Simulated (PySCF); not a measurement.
# C₃H₈BNS: core binding energies at several levels of theory, part 2 of 4

PySCF 2.14.0. Atoms count from 0. The steps go on from the part before.

**5. Core-electron binding energies: PBE0, X2C**

What the job is given:

```
{"job": {"kind": "xps", "xc": "PBE0"}, "charge": 0, "multiplicity": 1}
C      3.033149     1.092126     0.105532
C      2.006456     0.239574     0.185618
S      0.322672     0.710905     0.263674
C     -0.517530    -0.888531     0.308614
B     -2.089288    -0.767557     0.178764
N     -2.731491     0.435816    -0.075198
H      2.890863     2.175930     0.076976
H      4.057221     0.714520     0.067556
H      2.179566    -0.842391     0.213890
H     -0.162693    -1.525115    -0.521408
H     -0.274661    -1.422065     1.243658
H     -2.760647    -1.770626     0.293013
H     -2.233170     1.309889    -0.201593
H     -3.734987     0.516078    -0.168580
```

Method: delta-SCF UKS PBE0, pcX-2 on the ionised atom, pcseg-1 elsewhere, spin-free X2C.

The log of the run:

```text
ground state, core basis on atom 0 (C), 159 functions
  cycle   1  E = -597.53651525  |g| = 3.95e-01
  cycle   2  E = -597.52877660  |g| = 4.48e-01
  cycle   3  E = -597.57585828  |g| = 8.38e-02
  cycle   4  E = -597.57760148  |g| = 2.82e-02
  cycle   5  E = -597.57779622  |g| = 9.70e-03
  cycle   6  E = -597.57781770  |g| = 2.09e-03
  cycle   7  E = -597.57781784  |g| = 6.31e-04
  cycle   8  E = -597.57781811  |g| = 1.49e-04
  E(ground) = -597.57744483 Eh
hole in C 1s of atom 0
  cycle   1  E = -586.36426292  |g| = 1.51e+00
  cycle   2  E = -585.61005189  |g| = 1.81e+00
  cycle   3  E = -586.82929954  |g| = 4.40e-01
  cycle   4  E = -586.88477898  |g| = 3.18e-01
  cycle   5  E = -586.94472744  |g| = 5.82e-02
  cycle   6  E = -586.94617671  |g| = 1.74e-02
  cycle   7  E = -586.94637450  |g| = 3.37e-03
  cycle   8  E = -586.94639214  |g| = 1.97e-03
  cycle   9  E = -586.94639882  |g| = 1.44e-03
  cycle  10  E = -586.94640212  |g| = 4.65e-04
  E(ion) = -586.94600339 Eh   <S^2> = 0.7754   hole on atom = 1.000   binding energy = 289.296 eV
ground state, core basis on atom 1 (C), 159 functions
  cycle   1  E = -597.57893854  |g| = 6.00e-02
  cycle   2  E = -597.57875936  |g| = 3.29e-02
  cycle   3  E = -597.57876405  |g| = 3.27e-02
  cycle   4  E = -597.57903731  |g| = 1.56e-03
  cycle   5  E = -597.57903700  |g| = 3.24e-04
  E(ground) = -597.57873137 Eh
hole in C 1s of atom 1
  cycle   1  E = -586.32679902  |g| = 1.52e+00
  cycle   2  E = -583.57978388  |g| = 2.33e+00
  cycle   3  E = -586.49869585  |g| = 8.42e-01
  cycle   4  E = -586.86137621  |g| = 2.98e-01
  cycle   5  E = -586.89320814  |g| = 1.42e-01
  cycle   6  E = -586.90274085  |g| = 4.83e-02
  cycle   7  E = -586.90410454  |g| = 1.58e-02
  cycle   8  E = -586.90428439  |g| = 6.10e-03
  cycle   9  E = -586.90436612  |g| = 4.03e-03
  cycle  10  E = -586.90444484  |g| = 2.99e-03
  cycle  11  E = -586.90450786  |g| = 1.21e-03
  cycle  12  E = -586.90451816  |g| = 3.74e-04
  E(ion) = -586.90420345 Eh   <S^2> = 0.8142   hole on atom = 1.000   binding energy = 290.469 eV
ground state, core basis on atom 2 (S), 170 functions
  cycle   1  E = -597.71446961  |g| = 2.78e-01
  cycle   2  E = -597.71453256  |g| = 3.74e-02
  cycle   3  E = -597.71448069  |g| = 3.26e-02
  cycle   4  E = -597.71469682  |g| = 6.78e-03
  cycle   5  E = -597.71470806  |g| = 1.06e-03
  cycle   6  E = -597.71470949  |g| = 2.59e-04
  E(ground) = -597.71460478 Eh
hole in S 1s of atom 2
  cycle   1  E = -505.58131807  |g| = 5.13e+00
  cycle   2  E = -505.84843638  |g| = 2.15e+00
  cycle   3  E = -506.28447862  |g| = 9.72e-01
  cycle   4  E = -506.72462256  |g| = 3.35e-01
  cycle   5  E = -506.77569710  |g| = 1.68e-01
  cycle   6  E = -506.78923439  |g| = 3.53e-02
  cycle   7  E = -506.78981613  |g| = 1.19e-02
  cycle   8  E = -506.78988862  |g| = 2.24e-03
  cycle   9  E = -506.78989042  |g| = 7.31e-04
  cycle  10  E = -506.78989052  |g| = 1.96e-04
  E(ion) = -506.78980855 Eh   <S^2> = 0.7516   hole on atom = 1.000   binding energy = 2474.190 eV
hole in S 2p of atom 2
  cycle   1  E = -591.07268741  |g| = 1.52e+00
  cycle   2  E = -590.97445228  |g| = 1.26e+00
  cycle   3  E = -591.45086792  |g| = 3.16e-01
  cycle   4  E = -591.49601634  |g| = 1.53e-01
  cycle   5  E = -591.50678582  |g| = 5.66e-02
  cycle   6  E = -591.50836401  |g| = 1.03e-02
  cycle   7  E = -591.50842053  |g| = 1.65e-03
  cycle   8  E = -591.50842084  |g| = 9.50e-04
  cycle   9  E = -591.50842151  |g| = 2.54e-04
  E(ion) = -591.50831737 Eh   <S^2> = 0.7523   hole on atom = 1.001   binding energy = 168.882 eV
  2p3/2 = 168.591 eV   2p1/2 = 169.819 eV
ground state, core basis on atom 3 (C), 159 functions
  cycle   1  E = -597.57645163  |g| = 5.83e-02
  cycle   2  E = -597.57641680  |g| = 1.85e-02
  cycle   3  E = -597.57638154  |g| = 2.19e-02
  cycle   4  E = -597.57650674  |g| = 2.60e-03
  cycle   5  E = -597.57650933  |g| = 3.99e-04
  E(ground) = -597.57628004 Eh
hole in C 1s of atom 3
  cycle   1  E = -586.34106261  |g| = 1.52e+00
  cycle   2  E = -585.70264772  |g| = 1.79e+00
  cycle   3  E = -586.85762973  |g| = 3.37e-01
  cycle   4  E = -586.89993965  |g| = 1.55e-01
  cycle   5  E = -586.91126127  |g| = 4.65e-02
  cycle   6  E = -586.91220353  |g| = 1.19e-02
  cycle   7  E = -586.91228019  |g| = 4.11e-03
  cycle   8  E = -586.91228979  |g| = 2.07e-03
  cycle   9  E = -586.91229430  |g| = 9.53e-04
  cycle  10  E = -586.91229434  |g| = 3.92e-04
  E(ion) = -586.91215405 Eh   <S^2> = 0.7656   hole on atom = 1.000   binding energy = 290.186 eV
ground state, core basis on atom 4 (B), 159 functions
  cycle   1  E = -597.57180478  |g| = 4.64e-02
  cycle   2  E = -597.57180435  |g| = 1.57e-02
  cycle   3  E = -597.57181788  |g| = 1.37e-02
  cycle   4  E = -597.57186720  |g| = 1.67e-03
  cycle   5  E = -597.57186694  |g| = 2.13e-04
  E(ground) = -597.57151495 Eh
hole in B 1s of atom 4
  cycle   1  E = -589.98112927  |g| = 1.17e+00
  cycle   2  E = -588.34014808  |g| = 1.78e+00
  cycle   3  E = -590.18108521  |g| = 5.76e-01
  cycle   4  E = -590.36414272  |g| = 2.35e-01
  cycle   5  E = -590.38795464  |g| = 1.18e-01
  cycle   6  E = -590.39441018  |g| = 4.07e-02
  cycle   7  E = -590.39521182  |g| = 1.48e-02
  cycle   8  E = -590.39538747  |g| = 7.59e-03
  cycle   9  E = -590.39547768  |g| = 4.15e-03
  cycle  10  E = -590.39554963  |g| = 2.73e-03
  cycle  11  E = -590.39556490  |g| = 1.08e-03
  cycle  12  E = -590.39556656  |g| = 5.02e-04
  cycle  13  E = -590.39556700  |g| = 3.09e-04
  E(ion) = -590.39519241 Eh   <S^2> = 0.8306   hole on atom = 1.000   binding energy = 195.278 eV
ground state, core basis on atom 5 (N), 159 functions
  cycle   1  E = -597.58773070  |g| = 7.25e-02
  cycle   2  E = -597.58769906  |g| = 1.91e-02
  cycle   3  E = -597.58765845  |g| = 2.41e-02
  cycle   4  E = -597.58777468  |g| = 9.54e-04
  cycle   5  E = -597.58777500  |g| = 1.56e-04
  E(ground) = -597.58729599 Eh
hole in N 1s of atom 5
  cycle   1  E = -582.01899302  |g| = 1.87e+00
  cycle   2  E = -580.15011818  |g| = 2.27e+00
  cycle   3  E = -582.49121317  |g| = 6.03e-01
  cycle   4  E = -582.68278730  |g| = 2.27e-01
  cycle   5  E = -582.70687244  |g| = 9.58e-02
  cycle   6  E = -582.71143134  |g| = 2.74e-02
  cycle   7  E = -582.71178588  |g| = 9.39e-03
  cycle   8  E = -582.71182259  |g| = 4.32e-03
  cycle   9  E = -582.71183303  |g| = 9.73e-04
  cycle  10  E = -582.71183407  |g| = 5.44e-04
  cycle  11  E = -582.71183420  |g| = 1.41e-04
  E(ion) = -582.71140751 Eh   <S^2> = 0.7601   hole on atom = 1.000   binding energy = 404.794 eV
```

It took 71 s on 1 thread of Arm Neoverse V1, shared host; peak memory 0.65 GiB.

Binding energies by hole, beside the orbital energy of the ground state; the difference holds orbital relaxation and, for a density functional, its self-interaction error:

```csv
hole,stands for,environment,ΔSCF (eV; 2p as the shell's mean),−ε (eV),⟨S²⟩
C1s on C0,C0,terminal =CH2 carbon,289.30,278.2,0.775
C1s on C1,C1,alkene CH,290.47,279.2,0.814
S1s on S2,S2,sulfide sulfur,2474.19,2429.8,0.752
S2p on S2,S2,sulfide sulfur,169.00,161.4,0.752
C1s on C3,C3,sp3 CH2 bonded to B and S,290.19,278.7,0.766
B1s on B4,B4,"boron bonded to C, N, H",195.28,184.5,0.831
N1s on N5,N5,"nitrogen bonded to B, 2 H",404.79,391.8,0.760
```

With the spin-orbit splitting: S2 2p3/2 168.59, 2p1/2 169.82 eV. The table gives each 2p level as the mean over the whole 2p shell (two parts 2p3/2, one part 2p1/2), which differs a little from the single hole in the log.

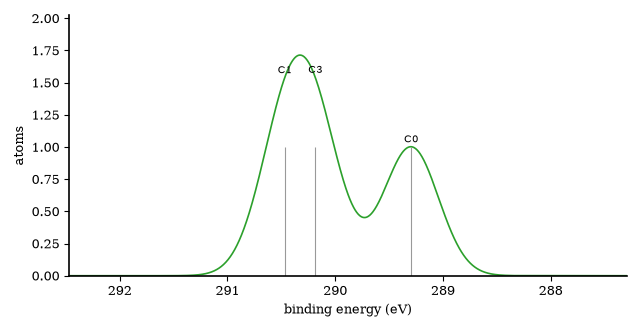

The C1s photoelectron lines, weighted by the number of atoms. Lines are broadened to a width of 0.60 eV (Gaussian).

**6. Core holes by ΔSCF: PBE, X2C**

Same as in step 5 but for these lines:

```diff
@@ -1,2 +1,2 @@
-{"job": {"kind": "xps", "xc": "PBE0"}, "charge": 0, "multiplicity": 1}
+{"job": {"kind": "xps", "xc": "PBE"}, "charge": 0, "multiplicity": 1}
 C      3.033149     1.092126     0.105532
```

With the program's defaults for keys left out, this is: delta-SCF UKS PBE, pcX-2 on the ionised atom, pcseg-1 elsewhere, spin-free X2C.

The log of the run:

```text
ground state, core basis on atom 0 (C), 159 functions
  cycle   1  E = -597.43900063  |g| = 5.63e-01
  cycle   2  E = -597.32009130  |g| = 8.76e-01
  cycle   3  E = -597.51467270  |g| = 1.79e-01
  cycle   4  E = -597.52393809  |g| = 5.26e-02
  cycle   5  E = -597.52454180  |g| = 2.54e-02
  cycle   6  E = -597.52470140  |g| = 5.97e-03
  cycle   7  E = -597.52470840  |g| = 2.47e-03
  cycle   8  E = -597.52471193  |g| = 3.13e-04
  E(ground) = -597.52424523 Eh
hole in C 1s of atom 0
  cycle   1  E = -586.32717404  |g| = 1.52e+00
  cycle   2  E = -583.56843800  |g| = 2.50e+00
  cycle   3  E = -586.54060991  |g| = 7.55e-01
  cycle   4  E = -586.71015014  |g| = 5.98e-01
  cycle   5  E = -586.89620797  |g| = 1.60e-01
  cycle   6  E = -586.90659920  |g| = 7.44e-02
  cycle   7  E = -586.90905744  |g| = 2.88e-02
  cycle   8  E = -586.90942745  |g| = 1.01e-02
  cycle   9  E = -586.90948617  |g| = 2.45e-03
  cycle  10  E = -586.90948877  |g| = 8.31e-04
  cycle  11  E = -586.90948939  |g| = 4.61e-04
  E(ion) = -586.90899031 Eh   <S^2> = 0.7680   hole on atom = 1.000   binding energy = 288.856 eV
ground state, core basis on atom 1 (C), 159 functions
  cycle   1  E = -597.52521597  |g| = 7.48e-02
  cycle   2  E = -597.52438409  |g| = 6.07e-02
  cycle   3  E = -597.52409249  |g| = 6.85e-02
  cycle   4  E = -597.52534625  |g| = 9.13e-03
  cycle   5  E = -597.52537128  |g| = 1.06e-03
  cycle   6  E = -597.52537348  |g| = 2.50e-04
  E(ground) = -597.52498855 Eh
hole in C 1s of atom 1
  cycle   1  E = -586.29025095  |g| = 1.53e+00
  cycle   2  E = -582.29993066  |g| = 2.82e+00
  cycle   3  E = -586.12602257  |g| = 1.06e+00
  cycle   4  E = -586.78482277  |g| = 4.23e-01
  cycle   5  E = -586.81557502  |g| = 3.05e-01
  cycle   6  E = -586.83171149  |g| = 2.23e-01
  cycle   7  E = -586.86750723  |g| = 2.98e-02
  cycle   8  E = -586.86787772  |g| = 1.56e-02
  cycle   9  E = -586.86802562  |g| = 5.52e-03
  cycle  10  E = -586.86804311  |g| = 2.04e-03
  cycle  11  E = -586.86804842  |g| = 7.98e-04
  cycle  12  E = -586.86804998  |g| = 5.41e-04
  cycle  13  E = -586.86805066  |g| = 2.09e-04
  E(ion) = -586.86765034 Eh   <S^2> = 0.7781   hole on atom = 1.000   binding energy = 290.001 eV
ground state, core basis on atom 2 (S), 170 functions
  cycle   1  E = -597.66224597  |g| = 3.55e-01
  cycle   2  E = -597.66220810  |g| = 5.55e-02
  cycle   3  E = -597.66174219  |g| = 6.08e-02
  cycle   4  E = -597.66246639  |g| = 1.95e-02
  cycle   5  E = -597.66257781  |g| = 5.82e-03
  cycle   6  E = -597.66258598  |g| = 1.92e-03
  cycle   7  E = -597.66258744  |g| = 2.76e-04
  E(ground) = -597.66241659 Eh
hole in S 1s of atom 2
  cycle   1  E = -505.57004551  |g| = 5.17e+00
  cycle   2  E = -502.99535028  |g| = 3.13e+00
  cycle   3  E = -491.34501696  |g| = 3.68e+00
  cycle   4  E = -506.73364227  |g| = 3.18e-01
  cycle   5  E = -506.69104512  |g| = 4.29e-01
  cycle   6  E = -506.78396581  |g| = 8.00e-02
  cycle   7  E = -506.78625907  |g| = 4.88e-02
  cycle   8  E = -506.78752241  |g| = 6.27e-03
  cycle   9  E = -506.78753607  |g| = 3.93e-03
  cycle  10  E = -506.78754477  |g| = 6.64e-04
  cycle  11  E = -506.78754467  |g| = 4.00e-04
  E(ion) = -506.78739888 Eh   <S^2> = 0.7512   hole on atom = 1.000   binding energy = 2472.835 eV
hole in S 2p of atom 2
  cycle   1  E = -591.03291329  |g| = 1.54e+00
  cycle   2  E = -588.87273566  |g| = 2.25e+00
  cycle   3  E = -590.96924899  |g| = 9.54e-01
  cycle   4  E = -591.40460669  |g| = 3.54e-01
  cycle   5  E = -591.43236512  |g| = 2.70e-01
  cycle   6  E = -591.46788258  |g| = 8.78e-02
  cycle   7  E = -591.47146586  |g| = 2.58e-02
  cycle   8  E = -591.47182838  |g| = 5.47e-03
  cycle   9  E = -591.47184374  |g| = 2.28e-03
  cycle  10  E = -591.47184696  |g| = 7.95e-04
  cycle  11  E = -591.47184784  |g| = 9.56e-05
  E(ion) = -591.47167160 Eh   <S^2> = 0.7514   hole on atom = 1.001   binding energy = 168.459 eV
  2p3/2 = 168.190 eV   2p1/2 = 169.434 eV
ground state, core basis on atom 3 (C), 159 functions
  cycle   1  E = -597.52295493  |g| = 7.24e-02
  cycle   2  E = -597.52279196  |g| = 2.93e-02
  cycle   3  E = -597.52242329  |g| = 4.70e-02
  cycle   4  E = -597.52300183  |g| = 7.33e-03
  cycle   5  E = -597.52301782  |g| = 1.29e-03
  cycle   6  E = -597.52301782  |g| = 2.82e-04
  E(ground) = -597.52273995 Eh
hole in C 1s of atom 3
  cycle   1  E = -586.30083452  |g| = 1.53e+00
  cycle   2  E = -583.77916844  |g| = 2.54e+00
  cycle   3  E = -586.21865737  |g| = 1.03e+00
  cycle   4  E = -586.74906587  |g| = 4.53e-01
  cycle   5  E = -586.83852153  |g| = 2.52e-01
  cycle   6  E = -586.85892301  |g| = 1.64e-01
  cycle   7  E = -586.87323981  |g| = 1.73e-02
  cycle   8  E = -586.87337921  |g| = 6.66e-03
  cycle   9  E = -586.87340290  |g| = 2.42e-03
  cycle  10  E = -586.87340575  |g| = 8.32e-04
  cycle  11  E = -586.87340579  |g| = 2.02e-04
  E(ion) = -586.87323060 Eh   <S^2> = 0.7625   hole on atom = 1.000   binding energy = 289.788 eV
ground state, core basis on atom 4 (B), 159 functions
  cycle   1  E = -597.51910372  |g| = 5.67e-02
  cycle   2  E = -597.51904765  |g| = 2.07e-02
  cycle   3  E = -597.51897889  |g| = 2.59e-02
  cycle   4  E = -597.51915030  |g| = 4.79e-03
  cycle   5  E = -597.51915565  |g| = 1.29e-03
  cycle   6  E = -597.51915673  |g| = 3.74e-04
  E(ground) = -597.51873582 Eh
hole in B 1s of atom 4
  cycle   1  E = -589.94019111  |g| = 1.18e+00
  cycle   2  E = -587.73116528  |g| = 2.09e+00
  cycle   3  E = -590.08223109  |g| = 6.57e-01
  cycle   4  E = -590.28161688  |g| = 3.96e-01
  cycle   5  E = -590.24442982  |g| = 3.76e-01
  cycle   6  E = -590.34811181  |g| = 1.37e-01
  cycle   7  E = -590.36148375  |g| = 6.60e-02
  cycle   8  E = -590.35907132  |g| = 7.24e-02
  cycle   9  E = -590.36400439  |g| = 1.40e-02
  cycle  10  E = -590.36409579  |g| = 9.83e-03
  cycle  11  E = -590.36414163  |g| = 5.31e-03
  cycle  12  E = -590.36416790  |g| = 9.27e-04
  cycle  13  E = -590.36416854  |g| = 3.62e-04
  E(ion) = -590.36371471 Eh   <S^2> = 0.9267   hole on atom = 1.000   binding energy = 194.698 eV
ground state, core basis on atom 5 (N), 159 functions
  cycle   1  E = -597.53460034  |g| = 9.12e-02
  cycle   2  E = -597.53439081  |g| = 3.73e-02
  cycle   3  E = -597.53402638  |g| = 5.59e-02
  cycle   4  E = -597.53468414  |g| = 4.84e-03
  cycle   5  E = -597.53468953  |g| = 7.73e-04
  cycle   6  E = -597.53468958  |g| = 4.01e-04
  E(ground) = -597.53408368 Eh
hole in N 1s of atom 5
  cycle   1  E = -581.97531890  |g| = 1.88e+00
  cycle   2  E = -577.79491667  |g| = 3.10e+00
  cycle   3  E = -582.30511778  |g| = 7.15e-01
  cycle   4  E = -581.00750274  |g| = 1.22e+00
  cycle   5  E = -582.58311496  |g| = 3.43e-01
  cycle   6  E = -582.65129624  |g| = 1.71e-01
  cycle   7  E = -582.65807851  |g| = 1.37e-01
  cycle   8  E = -582.66792375  |g| = 5.42e-02
  cycle   9  E = -582.66941375  |g| = 1.83e-02
  cycle  10  E = -582.66960491  |g| = 4.43e-03
  cycle  11  E = -582.66961707  |g| = 6.25e-04
  cycle  12  E = -582.66961589  |g| = 1.62e-04
  E(ion) = -582.66907650 Eh   <S^2> = 0.7582   hole on atom = 1.000   binding energy = 404.497 eV
```

Run time: 36 s. Hardware: 1 thread of Arm Neoverse V1, shared host; peak memory 0.66 GiB.

The holes in one table. −ε is the ground-state orbital energy:

| hole | stands for | environment | ΔSCF (eV; 2p as the shell's mean) | −ε (eV) | ⟨S²⟩ |
| --- | --- | --- | --- | --- | --- |
| C1s on C0 | C0 | terminal =CH2 carbon | 288.86 | 268.8 | 0.768 |
| C1s on C1 | C1 | alkene CH | 290.00 | 269.8 | 0.778 |
| S1s on S2 | S2 | sulfide sulfur | 2472.84 | 2402.9 | 0.751 |
| S2p on S2 | S2 | sulfide sulfur | 168.60 | 154.7 | 0.751 |
| C1s on C3 | C3 | sp3 CH2 bonded to B and S | 289.79 | 269.5 | 0.762 |
| B1s on B4 | B4 | boron bonded to C, N, H | 194.70 (doubtful) | 176.9 | 0.927 |
| N1s on N5 | N5 | nitrogen bonded to B, 2 H | 404.50 | 381.0 | 0.758 |

Doubtful: the ion did not converge, its hole moved, or its ⟨S²⟩ is well above 0.75.

With the spin-orbit splitting: S2 2p3/2 168.19, 2p1/2 169.43 eV. The table gives each 2p level as the mean over the whole 2p shell (two parts 2p3/2, one part 2p1/2), which differs a little from the single hole in the log.

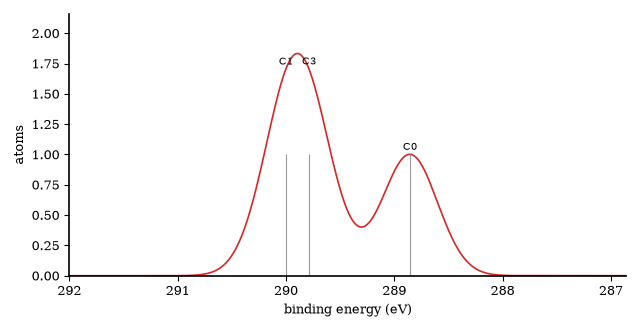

The C1s photoelectron lines, weighted by the number of atoms. Lines are broadened to a width of 0.60 eV (Gaussian).

[end of part 2 of 4]
